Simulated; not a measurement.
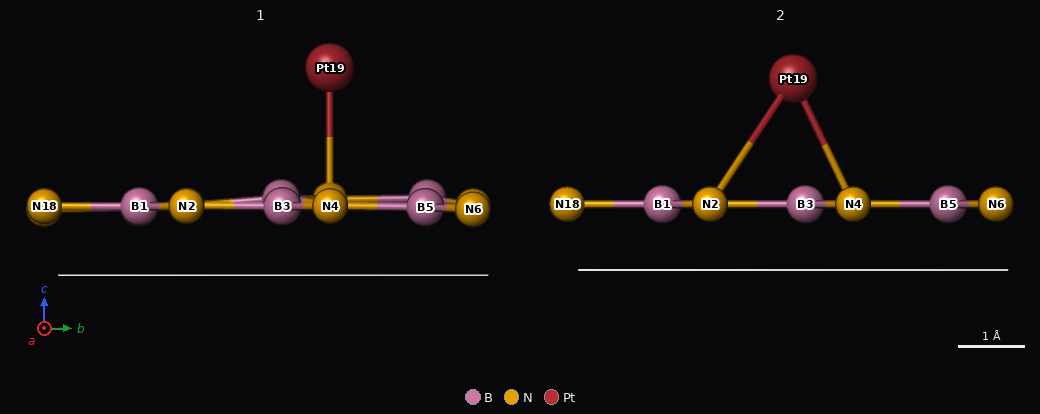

Two geometries of a slab of composition B$_{9}$PtN$_{9}$, drawn at one scale. One is the start of a relaxation, the other its converged end. A ball-and-stick model of the cell of the calculation, outlined in the plane, without the vacuum (origin shifted), seen along the a axis.

These are results of DFT PBE, scalar-relativistic, plane waves, PAW, not measurements. Set-up: plane-wave cutoff 420 eV; k-point mesh 2 × 2 × 1; occupations gaussian; smearing width 0.02 eV; no spin polarisation; atoms relaxed in a fixed cell; force threshold 0.03 eV/Å; at most 60 steps.

Q: Which geometry has the lower energy?

A: Structure 1 is the relaxed one. It is Pt on hBN monolayer, set down by a guess. The run prepares an end point of a later path (adatom hop) calculation, from a guessed geometry. Over 6 geometry steps the energy falls by 0.839 eV per cell of the calculation. The largest force component goes from 1.3 to 0.0025 eV/Å. The Pt atom moves most relative to the layer's centre: 0.88 Å at 79° to the normal (+c side). By element the largest moves are Pt 0.88 Å, B 0.12 Å, N 0.09 Å. The cell stays as it was. Some distances before and after: N–Pt 2.581 → 3.280 Å, N–Pt 2.644 → 3.281 Å, N–Pt 2.116 → 2.011 Å, B–N 1.449 → 1.484 Å. Among the angles between lasting bonds that change: B–N–Pt 115.4° → 89.3°, B–N–Pt 76.0° → 89.0°, B–N–Pt 79.2° → 89.1°. The run took 44 s on 1 thread of Arm Neoverse V2 (shared host), peak memory 0.74 GiB.

Limits of the set-up: the periodic images lie only 7.5 Å apart, so the values are limited by the cell's size.
